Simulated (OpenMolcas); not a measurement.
**Multiconfigurational calculation for Pr³⁺ complex**

Pr³⁺ with 6 ligands (Cl; octahedron, 2.75 Å), neutralised by 6 outer point charges of +0.5 e, whose field is part of the energies. Computed at this level: state-averaged CASSCF, active space 2 electrons in the shell 4f, basis ANO-RCC-VDZP on the metal and ANO-RCC-VDZP on the ligands, DKH2 scalar Hamiltonian, spin-orbit coupling by RASSI with atomic mean-field integrals (OpenMolcas).

### The input
```
&GATEWAY
Coord
7

Pr 0.0 0.0 0.0
Cl 2.750000 0.000000 0.000000
Cl 0.000000 2.750000 0.000000
Cl -2.750000 0.000000 0.000000
Cl 0.000000 -2.750000 0.000000
Cl 0.000000 0.000000 2.750000
Cl 0.000000 0.000000 -2.750000
Basis=Pr.ANO-RCC-VDZP,Cl.ANO-RCC-VDZP
Group=XYZ
NoMove
AngMom=0.0 0.0 0.0
AMFI
RICD
XField
3 Angstrom 0
5.550000 0.000000 0.000000 0.500000
0.000000 5.550000 0.000000 0.500000
0.000000 0.000000 5.550000 0.500000
&SEWARD
&RASSCF
FileOrb=start.orb
Symmetry=1
Spin=3
nActEl=2 0 0
Inactive=42 39
Ras2=0 7
CIRoot=21 21 1
SDav=21
CIMx=300
Iter=150 100
PrWF=0.3
OrbListing=Nothing
MaxOrb=0
LevShft=1.0
>>> COPY $Project.JobIph JOB001
&RASSCF
FileOrb=start.orb
Symmetry=1
Spin=1
nActEl=2 0 0
Inactive=42 39
Ras2=0 7
CIRoot=28 28 1
SDav=28
CIMx=300
Iter=150 100
PrWF=0.3
OrbListing=Nothing
MaxOrb=0
CIOnly
LevShft=1.0
>>> COPY $Project.JobIph JOB002
&RASSI
NrOfJobIphs=2 21 27
1 2 3 4 5 6 7 8 9 10 11 12 13 14 15 16 17 18 19 20 21
1 2 3 4 5 6 7 8 9 10 11 12 13 14 15 16 17 18 19 20 21 22 23 24 25 26 27
IphNames
JOB001
JOB002
EJob
SpinOrbit
DIPRint=1.0
SOCoupling=1000.0
Subsets=2
Property=9
'ANGMOM' 1 'ANGMOM' 2 'ANGMOM' 3 'MLTPL  1' 1 'MLTPL  1' 2 'MLTPL  1' 3
'AMFI' 1 'AMFI' 2 'AMFI' 3
SOProperty=3
'ANGMOM' 1 'ANGMOM' 2 'ANGMOM' 3
```

The file start.orb holds starting orbitals from an earlier step. A driver script formed the levels outside the program, from RASSI's spin-orbit matrix and the active-space energies, averaged over the components of each term or state.

Hardware: 1 thread of Arm Neoverse V2, 128 GiB of memory available, shared host.

Run as:
```bash
OMP_NUM_THREADS=1 MOLCAS_MEM=2457 MOLCAS_PROJECT=a pymolcas a.inp > a.log  # once for each step of the input, in one work folder
```

### Log (extracts)
```
--- SEWARD ---
Basis set label: PR.ANO-RCC...7S6P4D2F1G.

      Electronic valence basis set:
      ------------------
      Associated Effective Charge  59.000000 au
      Associated Actual Charge     59.000000 au
      Nuclear Model: Point charge

      Shell  nPrim  nBasis  Cartesian Spherical Contaminant
         s      25       7        X
         p      22       6        X
         d      15       4                 X
         f      11       2                 X
         g       4       1                 X
                  Relativistic Douglas-Kroll-Hess integrals:
                    - DKH order of Hamiltonian: 2
                    - DKH order of Properties : 0
                  Atomic mean-field integrals
--- RASSCF ---
Wave function specifications:
      -----------------------------

      Number of closed shell electrons         162
      Number of electrons in active shells       2
      Max number of holes in RAS1 space          0
      Max nr of electrons in RAS3 space          0
      Number of inactive orbitals               81
      Number of active orbitals                  7
      Number of secondary orbitals              88
      Spin quantum number                      1.0
      State symmetry                             1
Orbital specifications:
      -----------------------

      Symmetry species                           1   2
                                                ag  au
      Frozen orbitals                            0   0
      Inactive orbitals                         42  39
      Active orbitals                            0   7
      RAS1 orbitals                              0   0
      RAS2 orbitals                              0   7
      RAS3 orbitals                              0   0
      Secondary orbitals                        48  40
      Deleted orbitals                           0   0
      Number of basis functions                 90  86
      Number of CSFs                            21
      Number of root(s) required                21
      Iter CI   SX   CI       RASSCF       Energy    max ROT     max BLB   max BLB  Level Ln srch  Step   QN
          iter iter root      energy       change     param      element    value   shift minimum  type update
 Nr of preliminary CI iterations:   1
      Total energies have been shifted. Add               -11000.00 au
        1   1   10    0  -996.17836795    0.00E+00  -6.66E-02   42  45 1  2.03E-01*  0.70   0.00    SX    NO
        2   1   10    0  -996.54375394   -3.65E-01*  3.78E-02   42  45 1  1.17E-01*  0.83   0.00    SX    NO
        3   1    9    0  -996.60371116   -6.00E-02*  2.12E-02   42  45 1  6.66E-02*  0.85   0.00    SX    NO
        4   1    9    0  -996.61817178   -1.45E-02* -1.21E-02   42  45 1  3.85E-02*  0.87   0.00    SX    NO
        5   1    8    0  -996.62292976   -4.76E-03* -1.65E-02   42  45 1  2.32E-02*  0.88   2.49    LS   YES
        6   1    8    0  -996.62560763   -2.68E-03*  2.25E-03   17  54 2 -6.16E-03*  0.89   1.09    QN   YES
        7   1    8    0  -996.62592779   -3.20E-04* -1.70E-03   17  54 2 -3.57E-03*  0.89   1.77    LS   YES
        8   1    8    0  -996.62600235   -7.46E-05* -8.46E-04   33  78 2 -1.99E-03*  0.89   1.01    QN   YES
        9   1    7    0  -996.62603851   -3.62E-05*  5.26E-04   20  57 1 -9.11E-04*  0.88   1.62    LS   YES
       10   1    7    0  -996.62604476   -6.25E-06* -3.22E-04   17  57 2 -6.55E-04*  0.88   1.00    QN   YES
       11   1    7    0  -996.62605052   -5.76E-06* -2.47E-04   20  57 1 -3.28E-04*  0.88   1.77    LS   YES
       12   1    7    0  -996.62605183   -1.31E-06* -1.41E-04   42  45 1 -3.80E-04*  0.88   0.98    QN   YES
       13   1    6    0  -996.62605263   -8.05E-07* -1.39E-04   42  45 1 -2.02E-04*  0.88   1.98    LS   YES
       14   1    6    0  -996.62605290   -2.63E-07* -3.25E-05   20  63 1 -5.68E-05   0.88   1.00    QN   YES
       15   1    5    0  -996.62605294   -4.73E-08* -4.02E-05    9  59 2 -2.66E-05   0.88   2.24    LS   YES
       16   1    6    0  -996.62605294    3.85E-09  -1.59E-05   11  59 1  8.53E-05   0.88   0.44    LS   YES
      Convergence after 16 iterations
       17   1    6    0  -996.62605295   -1.08E-08* -1.59E-05   11  59 1  5.90E-05   0.88   0.44    LS   YES
      Natural orbitals and occupation numbers for root  1
      sym 2:   0.051637   0.319086   0.629278  -0.000000   0.629278   0.319086   0.051637
      Natural orbitals and occupation numbers for root  2
      sym 2:   0.627916   0.321989  -0.000000   0.050096   0.321989   0.627916   0.050096
      Natural orbitals and occupation numbers for root  3
      sym 2:   0.000000   0.050738   0.628489   0.050738   0.320773   0.628489   0.320773
::    RASSCF root number  1 Total energy: -11996.65417402
::    RASSCF root number  2 Total energy: -11996.65417402
::    RASSCF root number  3 Total energy: -11996.65417402
::    RASSCF root number  4 Total energy: -11996.65292522
::    RASSCF root number  5 Total energy: -11996.65292522
::    RASSCF root number  6 Total energy: -11996.65292522
::    RASSCF root number  7 Total energy: -11996.65225599
::    RASSCF root number  8 Total energy: -11996.65225599
::    RASSCF root number  9 Total energy: -11996.65195594
::    RASSCF root number 10 Total energy: -11996.65195594
::    RASSCF root number 11 Total energy: -11996.65195594
::    RASSCF root number 12 Total energy: -11996.62666720
::    RASSCF root number 13 Total energy: -11996.62666720
::    RASSCF root number 14 Total energy: -11996.62666720
::    RASSCF root number 15 Total energy: -11996.62571029
::    RASSCF root number 16 Total energy: -11996.62571029
::    RASSCF root number 17 Total energy: -11996.62571029
::    RASSCF root number 18 Total energy: -11996.62497690
::    RASSCF root number 19 Total energy: -11996.52777504
::    RASSCF root number 20 Total energy: -11996.52777504
::    RASSCF root number 21 Total energy: -11996.52777504
--- RASSCF ---
Wave function specifications:
      -----------------------------

      Number of closed shell electrons         162
      Number of electrons in active shells       2
      Max number of holes in RAS1 space          0
      Max nr of electrons in RAS3 space          0
      Number of inactive orbitals               81
      Number of active orbitals                  7
      Number of secondary orbitals              88
      Spin quantum number                      0.0
      State symmetry                             1
Orbital specifications:
      -----------------------

      Symmetry species                           1   2
                                                ag  au
      Frozen orbitals                            0   0
      Inactive orbitals                         42  39
      Active orbitals                            0   7
      RAS1 orbitals                              0   0
      RAS2 orbitals                              0   7
      RAS3 orbitals                              0   0
      Secondary orbitals                        48  40
      Deleted orbitals                           0   0
      Number of basis functions                 90  86
      Number of CSFs                            28
      Number of root(s) required                28
      Iter CI   SX   CI       RASSCF       Energy    max ROT     max BLB   max BLB  Level Ln srch  Step   QN
          iter iter root      energy       change     param      element    value   shift minimum  type update
 Nr of preliminary CI iterations:   1
        1   1    0    0-11996.56307698    0.00E+00   0.00E+00   45  52 2 -5.09E-03*  0.00   0.00    SX    NO
      Natural orbitals and occupation numbers for root  1
      sym 2:   0.081266   0.000000   0.453893   0.044876   1.057114   0.194160   0.168691
      Natural orbitals and occupation numbers for root  2
      sym 2:   0.683726   0.000000   0.114448   0.151992   0.032793   0.942306   0.074735
      Natural orbitals and occupation numbers for root  3
      sym 2:   0.483156   0.483156  -0.000000   0.262406   0.254438   0.262406   0.254438
::    RASSCF root number  1 Total energy: -11996.62307504
::    RASSCF root number  2 Total energy: -11996.62307504
::    RASSCF root number  3 Total energy: -11996.62281725
::    RASSCF root number  4 Total energy: -11996.62281725
::    RASSCF root number  5 Total energy: -11996.62281725
::    RASSCF root number  6 Total energy: -11996.62249460
::    RASSCF root number  7 Total energy: -11996.62152093
::    RASSCF root number  8 Total energy: -11996.62152093
::    RASSCF root number  9 Total energy: -11996.62152093
::    RASSCF root number 10 Total energy: -11996.55930168
::    RASSCF root number 11 Total energy: -11996.55930168
::    RASSCF root number 12 Total energy: -11996.55930168
::    RASSCF root number 13 Total energy: -11996.55719801
::    RASSCF root number 14 Total energy: -11996.55719801
::    RASSCF root number 15 Total energy: -11996.53974395
::    RASSCF root number 16 Total energy: -11996.53942586
::    RASSCF root number 17 Total energy: -11996.53942586
::    RASSCF root number 18 Total energy: -11996.53942586
::    RASSCF root number 19 Total energy: -11996.53903515
::    RASSCF root number 20 Total energy: -11996.53903515
::    RASSCF root number 21 Total energy: -11996.53903515
::    RASSCF root number 22 Total energy: -11996.53780815
::    RASSCF root number 23 Total energy: -11996.53712085
::    RASSCF root number 24 Total energy: -11996.53712085
::    RASSCF root number 25 Total energy: -11996.53712085
::    RASSCF root number 26 Total energy: -11996.53689120
::    RASSCF root number 27 Total energy: -11996.53689120
::    RASSCF root number 28 Total energy: -11996.37411582
--- RASSI ---
SPIN-FREE ENERGIES:
  (Shifted by EMIN (a.u.) =     -11996.6541740152)

 SF State       Relative EMIN(au)   Rel lowest level(eV)    D:o, cm**(-1)

     1             0.0000000000        0.0000000000              0.0000
     2             0.0000000000        0.0000000000              0.0000
     3             0.0000000000        0.0000000000              0.0000
     4             0.0012487904        0.0339813181            274.0778
     5             0.0012487904        0.0339813181            274.0778
     6             0.0012487904        0.0339813181            274.0778
     7             0.0019180286        0.0521922168            420.9586
     8             0.0019180286        0.0521922168            420.9586
     9             0.0022180782        0.0603569835            486.8119
    10             0.0022180782        0.0603569835            486.8119
    11             0.0022180782        0.0603569835            486.8119
    12             0.0275068136        0.7484985280           6037.0478
    13             0.0275068136        0.7484985280           6037.0478
    14             0.0275068136        0.7484985280           6037.0478
    15             0.0284637281        0.7745374991           6247.0662
    16             0.0284637281        0.7745374991           6247.0662
    17             0.0284637281        0.7745374991           6247.0662
    18             0.0291971184        0.7944940665           6408.0268
    22             0.0310990022        0.8462469613           6825.4420
    23             0.0310990022        0.8462469613           6825.4420
    24             0.0313567927        0.8532617977           6882.0205
    25             0.0313567927        0.8532617977           6882.0205
    26             0.0313567927        0.8532617977           6882.0205
    27             0.0316794493        0.8620417310           6952.8355
    28             0.0326531192        0.8885366379           7166.5313
    29             0.0326531192        0.8885366379           7166.5313
    30             0.0326531192        0.8885366379           7166.5313
    31             0.0948723650        2.5816085690          20822.0773
    32             0.0948723650        2.5816085690          20822.0773
    33             0.0948723650        2.5816085690          20822.0773
    34             0.0969760325        2.6388522775          21283.7790
    35             0.0969760325        2.6388522775          21283.7790
    36             0.1144300990        3.1138016219          25114.5038
    37             0.1147481824        3.1224571122          25184.3150
    38             0.1147481824        3.1224571122          25184.3150
    39             0.1147481824        3.1224571122          25184.3150
    40             0.1151388996        3.1330890679          25270.0675
    41             0.1151388996        3.1330890679          25270.0675
    42             0.1151388996        3.1330890679          25270.0675
    43             0.1163659005        3.1664774649          25539.3631
Eigenvalues of complex Hamiltonian:
   -----------------------------------
  (Shifted by EMIN (a.u.) =     -11996.6541740152)

 SO State       Relative EMIN(au)   Rel lowest level(eV)    D:o, cm**(-1)

     1            -0.0119661533        0.0000000000              0.0000
     2            -0.0111998993        0.0208508334            168.1733
     3            -0.0111998993        0.0208508333            168.1733
     4            -0.0111998993        0.0208508323            168.1733
     5            -0.0106370845        0.0361658041            291.6969
     6            -0.0106370846        0.0361658025            291.6969
     7            -0.0099151771        0.0558099064            450.1373
     8            -0.0099151771        0.0558099066            450.1373
     9            -0.0099151771        0.0558099065            450.1373
    10            -0.0012050331        0.2928249990           2361.7929
    11            -0.0012050331        0.2928249986           2361.7929
    12            -0.0012050331        0.2928249986           2361.7929
    13            -0.0007834336        0.3042973038           2454.3233
    14            -0.0007834336        0.3042973041           2454.3233
    15            -0.0007834336        0.3042973046           2454.3233
    16            -0.0001215467        0.3223081645           2599.5907
    17            -0.0001215467        0.3223081657           2599.5907
    18             0.0001234291        0.3289742956           2653.3566
    19             0.0001234291        0.3289742957           2653.3566
    20             0.0001234291        0.3289742956           2653.3566
    21             0.0092892824        0.5783898718           4665.0289
    22             0.0092892825        0.5783898720           4665.0289
    23             0.0094317054        0.5822653969           4696.2871
    24             0.0094317054        0.5822653970           4696.2871
    25             0.0094317054        0.5822653970           4696.2871
    26             0.0101521476        0.6018696299           4854.4059
    27             0.0106706177        0.6159779197           4968.1970
    28             0.0106706177        0.6159779202           4968.1970
    29             0.0106706178        0.6159779206           4968.1970
    30             0.0109189521        0.6227354432           5022.7001
    31             0.0109189521        0.6227354434           5022.7001
    32             0.0109189521        0.6227354430           5022.7001
    33             0.0111038260        0.6277661164           5063.2752
    34             0.0195310854        0.8570835275           6912.8448
    35             0.0195310854        0.8570835284           6912.8449
    36             0.0199457913        0.8683682505           7003.8623
    37             0.0199457913        0.8683682508           7003.8623
    38             0.0199457913        0.8683682494           7003.8623
    39             0.0258028829        1.0277478330           8289.3453
    40             0.0258028829        1.0277478333           8289.3453
    41             0.0258028829        1.0277478330           8289.3453
Weights of the five most important spin-orbit-free states for each spin-orbit state.

 SO State  Total energy (au)           Spin-free states, spin, and weights
 -------------------------------------------------------------------------------------------------------
    1        -0.011966       2 1.0  0.3250    3 1.0  0.3250    1 1.0  0.3250   27 0.0  0.0237   12 1.0  0.0002
    2        -0.011200       1 1.0  0.2286    6 1.0  0.1931    2 1.0  0.1784    5 1.0  0.1690    8 1.0  0.1045
    3        -0.011200       1 1.0  0.2283    6 1.0  0.1928    3 1.0  0.1784    4 1.0  0.1692    8 1.0  0.0908
    4        -0.011200       3 1.0  0.2286    2 1.0  0.2283    5 1.0  0.1930    4 1.0  0.1928    7 1.0  0.1298
    5        -0.010637       6 1.0  0.3736    5 1.0  0.1623   11 1.0  0.1589   10 1.0  0.1042    3 1.0  0.0729
    6        -0.010637       4 1.0  0.3423    5 1.0  0.2247    9 1.0  0.1735    1 1.0  0.0796   10 1.0  0.0752
    7        -0.009915       9 1.0  0.2841   11 1.0  0.2841    7 1.0  0.2572    8 1.0  0.1265   28 0.0  0.0242
    8        -0.009915       8 1.0  0.3807   11 1.0  0.2842   10 1.0  0.2841   30 0.0  0.0246    3 1.0  0.0110
    9        -0.009915       7 1.0  0.3154    9 1.0  0.2842   10 1.0  0.2841    8 1.0  0.0684   29 0.0  0.0242
   10        -0.001205       3 1.0  0.2631    2 1.0  0.2629    5 1.0  0.1939    4 1.0  0.1939    7 1.0  0.0795
   11        -0.001205       2 1.0  0.2631    1 1.0  0.2631    6 1.0  0.1939    5 1.0  0.1911    8 1.0  0.0658
   12        -0.001205       3 1.0  0.2631    1 1.0  0.2629    6 1.0  0.1939    4 1.0  0.1911    8 1.0  0.0538
```

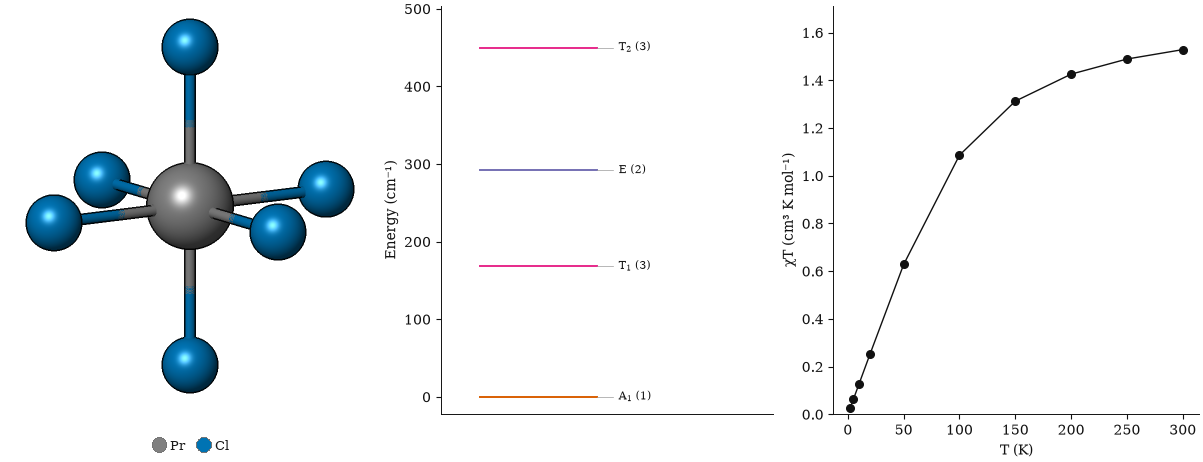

**Figure 1.** Pr³⁺ (4f²) with 6 ligands, Cl⁻, at 2.75 Å (arrangement: octahedron, Oh), neutralised by outer point charges of +0.5 e, and its levels and susceptibility. Labels give the representation in O, Td, D4 or D3 as the site allows (double group for half-integer spin) where it could be assigned and, in brackets, the degeneracy; spin-free states, where drawn, share the zero of the spin-orbit levels. Powder susceptibility by Van Vleck's formula. The ground level is A₁, non-degenerate, 98 % from states of spin multiplicity 3 (of the 28 states of multiplicity 1, 27 enter the spin-orbit step), effective J = 4.00, with |mJ| = 0 the largest share (58 %). The next level lies at 168 cm⁻¹ (T₁). The lowest J multiplet spreads over 450 cm⁻¹. χT is 0.0254 cm³ K mol⁻¹ at 2 K and 1.53 at 300 K, an effective moment of 3.50 μB. The active orbitals hold 99 to 100 % metal character (Löwdin), and the Mulliken charge of the metal is +2.02.

### Results in brief

| quantity | value |
| --- | --- |
| outcome | converged |
| energy of the lowest spin-free term | −11996.65417 hartree |
| energy of the lowest spin-orbit level | −11996.66614 hartree |
| largest spread among components of a term | 0.0 cm⁻¹ |
| wall time | 32 s |
| peak memory | 0.6 GiB |

### Remarks

Without dynamic correlation the splittings between terms come out too large, often by 20 to 50 %. To bear in mind: distances are set from ionic radii, not optimised.
